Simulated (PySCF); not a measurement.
# IF: NMR shielding calculation

System: IF (Iodine Monofluoride).
Method: PBE/pcJ-1 I:dyall-v2z GIAO NMR shielding, spin-free X2C, Gaussian nuclei, gas phase (PySCF 2.14.0).

The geometry comes from this level: PBE0-D3(BJ)/def2-SVP. It belongs to a series of runs on one base structure; here: no spin-orbit coupling. Figures and captions count atoms from 1; the log counts them from 0 in places.

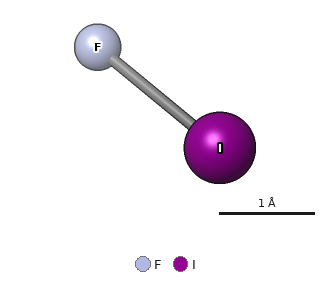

The structure (ball-and-stick view, seen at an oblique angle). Bond lengths as drawn: F–I 1.94 Å.

### Summary

```json
{"quantity": "outcome", "value": "converged"}
{"quantity": "total energy", "value": "−7215.056286 hartree"}
{"quantity": "HOMO", "value": "−6.71 eV"}
{"quantity": "LUMO", "value": "−4.51 eV"}
{"quantity": "dipole moment", "value": "2.12 D"}
{"quantity": "isotropic shielding, F", "value": "1007.9 ppm"}
{"quantity": "isotropic shielding, I", "value": "−3259.4 ppm"}
{"quantity": "hardware", "value": "1 CPU thread, shared host"}
{"quantity": "wall time", "value": "5 s"}
{"quantity": "peak memory", "value": "0.46 GiB"}
```

### Input file
```
{"job": {"kind": "hnmr", "xc": "PBE", "basis": {"default": "pcJ-1", "I": "dyall-v2z"}, "rel": "sf"}, "charge": 0, "multiplicity": 1}
F      0.979236    -0.027266     0.000699
I     -0.961746    -0.001554    -0.012829
```

The first line tells a small driver script what to run in PySCF; the rest is the geometry in Å.

Launch command:
```bash
OMP_NUM_THREADS=1 python <driver script> task.json out
```

### Output
```
spin-free SCF
coarse grid: 13328 points
cycle   1  E = -7214.9996241889  dE = -1.466e-01  |g| = 5.999e-01  |ddm| = 1.680e+00
cycle   2  E = -7214.5079196653  dE =  4.917e-01  |g| = 1.674e+00  |ddm| = 1.392e+00
cycle   3  E = -7215.0530515677  dE = -5.451e-01  |g| = 1.094e-01  |ddm| = 1.168e+00
cycle   4  E = -7215.0550543627  dE = -2.003e-03  |g| = 5.935e-02  |ddm| = 1.435e-01
cycle   5  E = -7215.0554343863  dE = -3.800e-04  |g| = 7.350e-03  |ddm| = 4.216e-02
cycle   6  E = -7215.0554460016  dE = -1.162e-05  |g| = 5.761e-04  |ddm| = 7.037e-03
cycle   7  E = -7215.0554460468  dE = -4.516e-08  |g| = 1.977e-04  |ddm| = 8.004e-04
final grid: 25648 points
cycle   8  E = -7215.0562862822  dE = -6.760e-06  |g| = 6.122e-03  |ddm| = 5.126e-04
cycle   9  E = -7215.0562862458  dE =  3.640e-08  |g| = 4.750e-04  |ddm| = 6.199e-04
cycle  10  E = -7215.0562859611  dE =  2.847e-07  |g| = 1.320e-03  |ddm| = 1.269e-03
cycle  11  E = -7215.0562862922  dE = -3.311e-07  |g| = 1.088e-04  |ddm| = 8.634e-04
cycle  12  E = -7215.0562862942  dE = -1.996e-09  |g| = 3.708e-06  |ddm| = 1.078e-04
converged SCF energy = -7215.0562862942
check of the scalar solution
cycle   1  E = -7215.0562862943  dE = -7.215e+03  |FDS-SDF| = 3.708e-06
cycle   2  E = -7215.0562862943  dE = -9.095e-13  |FDS-SDF| = 3.306e-06
converged, E = -7215.0562862943

Field gradients (au) and densities at the nuclei (bohr^-3)
atom        Vxx        Vyy        Vzz        centre      nuclear mean
  0 F     -1.7600    -1.7600     3.5201        450.563        450.544
  1 I    -10.7587   -10.7587    21.5174     246116.257     238295.956
without picture change
  1 I                           23.4663                    538558.452

Core orbital energies (eV)
atom   shell        mean    spread
  1 I  1s       -32918.385   0.000
  1 I  2s        -5086.971   0.000
  1 I  3s        -1027.521   0.000
  1 I  4s         -181.027   0.000
  1 I  5s          -18.781   0.000
  1 I  2p        -4569.543   0.114
  1 I  3p         -859.400   0.303
  1 I  4p         -128.249   0.719
  1 I  3d         -605.836   0.270
  1 I  4d          -50.964   0.800

Shielding tensors (ppm)
atom      isotropic    diamagn.    paramagn.     s11        s22        s33       span
  0 F      1007.90      471.11      536.80     498.31    1262.70    1262.71     764.40
  1 I     -3259.41     5555.40    -8814.81   -7748.27   -7748.26    5718.30   13466.57
```

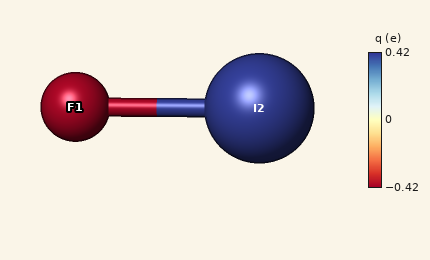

Mulliken charges, as the colour of each atom (ball-and-stick view, seen at a tilt; atoms are numbered from 1 in the order of the input). By element: F −0.40 and I +0.40 e.

Hardware used: one thread of Arm Neoverse N1. The machine was shared with other jobs.
